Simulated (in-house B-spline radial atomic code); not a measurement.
# Br¹⁰⁺: density, ELF and screening along the radius

Aim: the shell structure of Br¹⁰⁺ in the radial density, the electron localisation function and the screened nuclear charge, under several settings.

Method: several methods, spin-polarised, as named in each step; spherical all-electron atom at the radial basis limit. Code: in-house B-spline radial atomic code version 1.

## (1) Starting point

```
element       : bromine (Z = 35)
charge        : +10
electrons     : 25
configuration : [Ar] 3d7
nucleus       : point (non-relativistic runs) or finite (X2C runs)
```

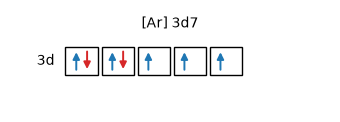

Occupation of the outer shells (arrows by Hund's rule).

Where spins are not typed, each open shell is filled with up spins first.

## (2) PBE, X2C, [Ar] 3d7

The run's settings:

```ini
Z = 35
electrons = 25.0
configuration = [Ar] 3d7
hamiltonian = x2c
method = pbe,pbe
spin_polarised = True
nucleus = fermi
rms_radius = 4.1629
mass_number = 79
atomic_mass = 78.918337574
speed_of_light = 137.035999084
```

Launch:

```sh
python run_scf.py task.json out
```

task.json lists these runs, among others, and the program works through them in turn.

The program writes no log. Results of the run, from its result record (rounded, main fields):

```text
{
  "status": "converged",
  "scf [iteration, energy, orbital gradient]": [
    [1, -2536.3640699, 1.62],
    [2, -2559.56418594, 0.918],
    [3, -2566.70890574, 0.248],
    [4, -2567.34241256, 0.0628],
    [5, -2567.37119354, 0.0333],
    [6, -2567.3841738, 0.00126],
    [7, -2567.38418765, 1.93e-05],
    [8, -2567.38418765, 1.06e-06],
    [9, -2567.38418765, 5.76e-08]
  ],
  "energy [hartree]": {"total": -2567.38418765, "kinetic": 2633.74660645, "nuclear": -5985.07561627, "coulomb": 869.141601676, "xc": -85.1967795073},
  "orbitals [hartree, bohr; first row names the columns]": [
    ["name", "occ", "eps", "<r>", "<r^2>", "<1/r>", "r_max"],
    ["1s up", 1.0, -497.69287, 0.042331, 0.0024249, 36.498, 0.027428],
    ["1s down", 1.0, -497.69254, 0.042331, 0.0024249, 36.498, 0.027428],
    ["2s up", 1.0, -72.527249, 0.18913, 0.042231, 8.0425, 0.15917],
    ["2s down", 1.0, -72.388967, 0.18891, 0.042129, 8.0535, 0.15905],
    ["2p up", 3.0, -65.019657, 0.16524, 0.033419, 7.7442, 0.1273],
    ["2p down", 3.0, -64.916519, 0.16499, 0.033314, 7.7535, 0.1272],
    ["3s up", 1.0, -16.90337, 0.53159, 0.32345, 2.7256, 0.47599],
    ["3s down", 1.0, -16.700088, 0.53327, 0.32554, 2.7134, 0.47671],
    ["3p up", 3.0, -14.504488, 0.53554, 0.33322, 2.5719, 0.47],
    ["3p down", 3.0, -14.300888, 0.53783, 0.33615, 2.5584, 0.47101],
    ["3d up", 5.0, -10.588348, 0.52223, 0.32642, 2.3542, 0.40892],
    ["3d down", 2.0, -10.367333, 0.52659, 0.33245, 2.3394, 0.41121]
  ],
  "sum_r [bohr^k]": {"-1": 172.8648, "1": 9.402698, "2": 5.243478},
  "radius_at_0.001 [bohr]": 1.663,
  "radius_enclosing_fraction [bohr]": {"0.5": 0.3446, "0.9": 0.7294, "0.99": 1.099},
  "slater [hartree]": {
    "F0(3p up,3p up)": 1.682,
    "F2(3p up,3p up)": 0.84804,
    "F0(3p up,3p down)": 1.6785,
    "F2(3p up,3p down)": 0.84638,
    "F0(3p up,3d up)": 1.7004,
    "F2(3p up,3d up)": 0.82594,
    "G1(3p up,3d up)": 0.97403,
    "G3(3p up,3d up)": 0.61684,
    "F0(3p up,3d down)": 1.6941,
    "F2(3p up,3d down)": 0.82264,
    "F0(3p down,3p down)": 1.675,
    "F2(3p down,3p down)": 0.84475,
    "F0(3p down,3d up)": 1.6968,
    "F2(3p down,3d up)": 0.82408,
    "F0(3p down,3d down)": 1.6905,
    "F2(3p down,3d down)": 0.82082,
    "G1(3p down,3d down)": 0.97057,
    "G3(3p down,3d down)": 0.61348,
    "F0(3d up,3d up)": 1.7419,
    "F2(3d up,3d up)": 0.859,
    "F4(3d up,3d up)": 0.54597,
    "F0(3d up,3d down)": 1.735,
    "F2(3d up,3d down)": 0.85451,
    "F4(3d up,3d down)": 0.54287,
    "F0(3d down,3d down)": 1.7281,
    "F2(3d down,3d down)": 0.85011,
    "F4(3d down,3d down)": 0.53985
  }
}
```

Run time: 0.21 s. Hardware: 1 thread, shared host.

radius_at_0.001 is where the density falls to 0.001 electrons per bohr³.

The record's radial tables, every 2nd point:

| r (bohr) | 4πr²n (1/bohr) | ELF | screened charge r·V (e) | reduced gradient s | 4πr²(n↑−n↓) |
| --- | --- | --- | --- | --- | --- |
| 0.00452 | 7.167 | 0.9995 | 34.23 | 0.5593 | -0.0003302 |
| 0.00638 | 11.89 | 0.9993 | 33.92 | 0.5280 | -0.0005456 |
| 0.00901 | 18.78 | 0.9988 | 33.49 | 0.5207 | -0.0008564 |
| 0.0127 | 27.58 | 0.9975 | 32.91 | 0.5371 | -0.001244 |
| 0.0179 | 36.72 | 0.9929 | 32.15 | 0.5799 | -0.001621 |
| 0.0253 | 42.84 | 0.9710 | 31.16 | 0.6528 | -0.001736 |
| 0.0357 | 42.42 | 0.8425 | 29.92 | 0.7395 | -0.0007049 |
| 0.0505 | 37.19 | 0.4468 | 28.37 | 0.7238 | 0.006373 |
| 0.0712 | 36.56 | 0.3068 | 26.47 | 0.4409 | 0.04478 |
| 0.101 | 46.09 | 0.6050 | 24.12 | 0.2925 | 0.2221 |
| 0.142 | 51.12 | 0.7933 | 21.54 | 0.4339 | 0.8143 |
| 0.200 | 38.00 | 0.5755 | 18.87 | 0.6461 | 2.261 |
| 0.283 | 26.35 | 0.2406 | 16.12 | 0.4140 | 4.529 |
| 0.399 | 31.23 | 0.6347 | 13.40 | 0.2492 | 5.946 |
| 0.563 | 26.70 | 0.7931 | 11.26 | 0.5402 | 4.616 |
| 0.795 | 10.09 | 0.5935 | 10.26 | 1.156 | 1.857 |
| 1.12 | 1.456 | 0.1082 | 10.02 | 2.948 | 0.3218 |
| 1.58 | 0.06275 | 0.001988 | 10.00 | 10.76 | 0.01725 |

## (3) Hartree-Fock, X2C, [Ar] 3d7

The settings differ from step 2 so:

```diff
@@ -4,3 +4,3 @@
 hamiltonian = x2c
-method = pbe,pbe
+method = hf
 spin_polarised = True
```

Results of the run:

```text
{
  "status": "converged",
  "iterations": 10,
  "energy [hartree]": {"total": -2566.4655159, "kinetic": 2633.74722015, "nuclear": -5985.27162265, "coulomb": 868.092979269, "exact_exchange": -83.0340926678},
  "orbitals [hartree, bohr; first row names the columns]": [
    ["name", "occ", "eps", "<r>"],
    ["1s up", 1.0, -507.08126, 0.042314],
    ["1s down", 1.0, -507.07835, 0.042313],
    ["2s up", 1.0, -76.052517, 0.18861],
    ["2s down", 1.0, -75.793498, 0.18815],
    ["2p up", 3.0, -67.959617, 0.16529],
    ["2p down", 3.0, -67.707956, 0.16466],
    ["3s up", 1.0, -18.408923, 0.5295],
    ["3s down", 1.0, -17.949399, 0.53251],
    ["3p up", 3.0, -15.746291, 0.53396],
    ["3p down", 3.0, -15.185867, 0.53877],
    ["3d up", 5.0, -11.410235, 0.52136],
    ["3d down", 2.0, -11.096161, 0.52684]
  ],
  "sum_r [bohr^k]": {"-1": 172.8685, "1": 9.391875, "2": 5.221628}
}
```

Wall time 0.34 s (1 thread, shared host).

Fields along the radius, from the same record (one point in 4):

| r (bohr) | 4πr²n (1/bohr) | ELF | screened charge r·V (e) | reduced gradient s | 4πr²(n↑−n↓) |
| --- | --- | --- | --- | --- | --- |
| 0.00452 | 7.158 | 0.9995 | 34.23 | 0.5582 | -0.0002542 |
| 0.00901 | 18.78 | 0.9988 | 33.49 | 0.5198 | -0.0006562 |
| 0.0180 | 36.88 | 0.9929 | 32.14 | 0.5802 | -0.001200 |
| 0.0358 | 42.41 | 0.8414 | 29.91 | 0.7408 | 0.0001992 |
| 0.0713 | 36.52 | 0.3053 | 26.46 | 0.4390 | 0.04752 |
| 0.142 | 51.20 | 0.7955 | 21.54 | 0.4338 | 0.8057 |
| 0.283 | 26.22 | 0.2363 | 16.12 | 0.4133 | 4.543 |
| 0.564 | 26.76 | 0.7940 | 11.24 | 0.5413 | 4.665 |
| 1.12 | 1.413 | 0.1035 | 10.02 | 3.029 | 0.2938 |

## (4) BP86, X2C, [Ar] 3d7

The settings differ from step 3 so:

```diff
@@ -4,3 +4,3 @@
 hamiltonian = x2c
-method = hf
+method = b88,p86
 spin_polarised = True
```

Results of the run:

```text
{
  "status": "converged",
  "iterations": 9,
  "energy [hartree]": {"total": -2568.0392823, "kinetic": 2634.47621768, "nuclear": -5985.99456019, "coulomb": 869.347212067, "xc": -85.8681518529},
  "orbitals [hartree, bohr; first row names the columns]": [
    ["name", "occ", "eps", "<r>"],
    ["1s up", 1.0, -497.8262, 0.042326],
    ["1s down", 1.0, -497.82567, 0.042325],
    ["2s up", 1.0, -72.544275, 0.18911],
    ["2s down", 1.0, -72.408133, 0.1889],
    ["2p up", 3.0, -65.035523, 0.16522],
    ["2p down", 3.0, -64.933474, 0.16498],
    ["3s up", 1.0, -16.905038, 0.53157],
    ["3s down", 1.0, -16.706673, 0.5332],
    ["3p up", 3.0, -14.506179, 0.53546],
    ["3p down", 3.0, -14.307682, 0.53765],
    ["3d up", 5.0, -10.589206, 0.52187],
    ["3d down", 2.0, -10.373941, 0.52602]
  ],
  "sum_r [bohr^k]": {"-1": 172.8916, "1": 9.398736, "2": 5.236994}
}
```

It took 0.22 s on 1 thread, shared host.

The record's radial tables, every 4th point:

| r (bohr) | 4πr²n (1/bohr) | ELF | screened charge r·V (e) | reduced gradient s | 4πr²(n↑−n↓) |
| --- | --- | --- | --- | --- | --- |
| 0.00452 | 7.169 | 0.9995 | 34.23 | 0.5594 | -0.0003127 |
| 0.00900 | 18.76 | 0.9988 | 33.49 | 0.5207 | -0.0008105 |
| 0.0179 | 36.73 | 0.9929 | 32.15 | 0.5799 | -0.001540 |
| 0.0357 | 42.43 | 0.8424 | 29.92 | 0.7395 | -0.0006308 |
| 0.0712 | 36.56 | 0.3068 | 26.47 | 0.4408 | 0.04502 |
| 0.142 | 51.13 | 0.7933 | 21.54 | 0.4340 | 0.8157 |
| 0.283 | 26.36 | 0.2408 | 16.12 | 0.4137 | 4.529 |
| 0.563 | 26.70 | 0.7930 | 11.26 | 0.5400 | 4.616 |
| 1.12 | 1.445 | 0.1075 | 10.02 | 2.977 | 0.3210 |

## (5) Hartree-Fock, X2C, [Ne] 3s2 3p5 3d7 4d1

The settings differ from step 4 so:

```diff
@@ -2,5 +2,5 @@
 electrons = 25.0
-configuration = [Ar] 3d7
+configuration = [Ne] 3s2 3p5 3d7 4d1
 hamiltonian = x2c
-method = b88,p86
+method = hf
 spin_polarised = True
```

Results of the run:

```text
{
  "status": "converged",
  "iterations": 10,
  "energy [hartree]": {"total": -2556.40518973, "kinetic": 2623.48027764, "nuclear": -5946.84550234, "coulomb": 847.515941411, "exact_exchange": -80.55590645},
  "orbitals [hartree, bohr; first row names the columns]": [
    ["name", "occ", "eps", "<r>"],
    ["1s up", 1.0, -508.18028, 0.042312],
    ["1s down", 1.0, -508.10715, 0.042306],
    ["2s up", 1.0, -76.97054, 0.18854],
    ["2s down", 1.0, -76.634494, 0.18794],
    ["2p up", 3.0, -68.911223, 0.16518],
    ["2p down", 3.0, -68.538309, 0.16476],
    ["3s up", 1.0, -19.128333, 0.5246],
    ["3s down", 1.0, -18.275778, 0.52934],
    ["3p up", 3.0, -16.464222, 0.52748],
    ["3p down", 2.0, -15.711267, 0.53311],
    ["3d up", 5.0, -12.145495, 0.51046],
    ["3d down", 2.0, -11.613984, 0.51676],
    ["4d up", 1.0, -5.0293319, 1.3991]
  ],
  "sum_r [bohr^k]": {"-1": 171.7716, "1": 10.13845, "2": 6.953879}
}
```

It took 0.42 s on 1 thread, shared host.

The record's radial tables, every 4th point:

| r (bohr) | 4πr²n (1/bohr) | ELF | screened charge r·V (e) | reduced gradient s | 4πr²(n↑−n↓) |
| --- | --- | --- | --- | --- | --- |
| 0.00577 | 10.30 | 0.9994 | 34.02 | 0.5335 | 0.0001460 |
| 0.0125 | 27.16 | 0.9977 | 32.96 | 0.5352 | 0.004655 |
| 0.0270 | 43.31 | 0.9623 | 30.98 | 0.6708 | 0.06084 |
| 0.0582 | 35.39 | 0.3248 | 27.69 | 0.6403 | 0.4287 |
| 0.126 | 51.00 | 0.7661 | 22.58 | 0.3616 | 1.170 |
| 0.272 | 26.82 | 0.2467 | 16.66 | 0.4848 | 5.178 |
| 0.588 | 23.06 | 0.7590 | 11.45 | 0.6263 | 6.144 |
| 1.27 | 1.337 | 0.03738 | 10.14 | 1.417 | 1.043 |
| 2.75 | 0.03052 | 0.002890 | 10.00 | 10.39 | 0.03052 |

## (6) The runs side by side

| run | total energy (hartree) | highest level (eV) | radius holding 50 / 90 / 99 % (bohr) | radius at n = 0.001 (bohr) | ELF minima on the full grid (bohr) |
| --- | --- | --- | --- | --- | --- |
| PBE, X2C, [Ar] 3d7 | -2567.3842 | -282.11 | 0.345 / 0.729 / 1.10 | 1.66 | 0.071, 0.28 |
| Hartree-Fock, X2C, [Ar] 3d7 | -2566.4655 | -301.94 | 0.345 / 0.728 / 1.09 | 1.65 | 0.071, 0.28 |
| BP86, X2C, [Ar] 3d7 | -2568.0393 | -282.29 | 0.344 / 0.729 / 1.10 | 1.66 | 0.071, 0.28 |
| Hartree-Fock, X2C, [Ne] 3s2 3p5 3d7 4d1 | -2556.4052 | -136.86 | 0.345 / 0.780 / 1.71 | 2.48 | 0.071, 0.27, 1.3 |

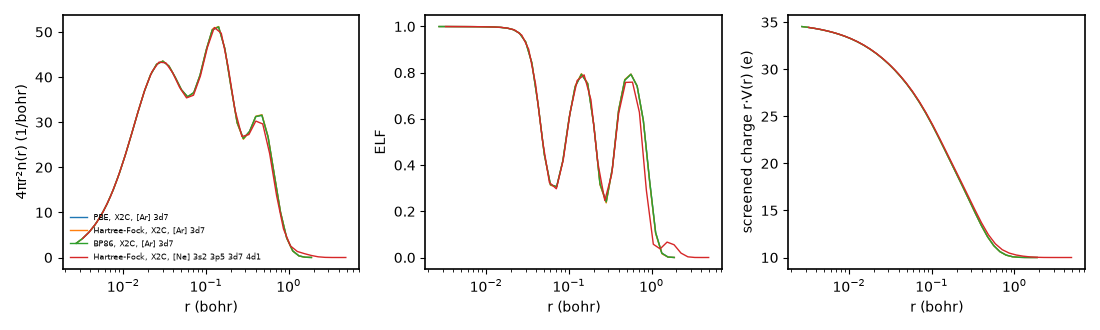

Radial density, ELF and screened nuclear charge of all runs.

What this shows: In the first run ELF has 2 minima on the grid, which mark the borders between shells. On the record's full grid the screened charge (r times the electrostatic potential) falls from 34.9 near the nucleus to 10.00 at 1.9 bohr; far out it tends to the net charge, 10. The radius that holds 99 % of the electrons runs from 1.09 bohr (Hartree-Fock, X2C, [Ar] 3d7) to 1.71 bohr (Hartree-Fock, X2C, [Ne] 3s2 3p5 3d7 4d1). The grid is coarse (about 19 % a step), so the places of minima are rough. For X2C runs ELF uses the non-relativistic kinetic energy density, and the fields carry no picture-change correction.
